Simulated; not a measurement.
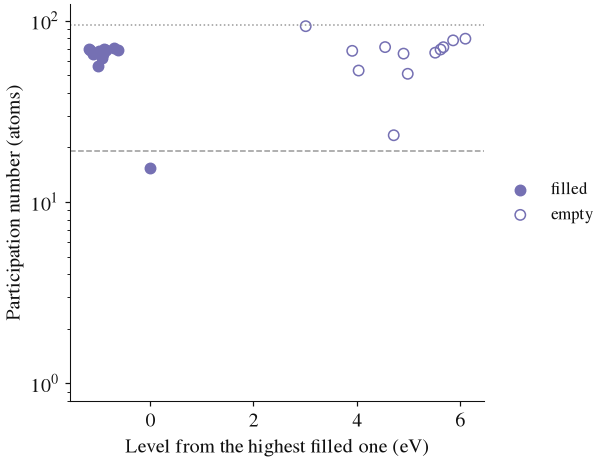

Levels near the gap of a 95-atom cell against the number of atoms over which each spreads (dotted: all atoms; dashed: a fifth of them). Host ZnO with a vacancy of O.

System: Zn₄₈O₄₇ (defect cell), 95 atoms in the cell.

Method: DFT, HSE06, PAW, plane waves, one k point, (0.25, 0.25, 0.25), 420 eV cutoff.

Question: Which of these levels are localised (under the dashed line)?

Answer: 1 of the 24 levels shown spreads over less than a fifth of the cell: 0.00 eV (filled, over about 15 atoms, mostly Zn).

Question: How far apart are the highest filled and the lowest empty level?

Answer: The lowest empty level lies 3.01 eV above the highest filled one.

One k point in a finite cell, so levels carry errors of tenths of an eV.

Cost: the HSE06 single point behind this (95 atoms in its input) took 98 s (wall time) on one NVIDIA H100 GPU, with 4 threads of AMD EPYC 7R13. The host was shared, so the time is rough. The program was a development build.
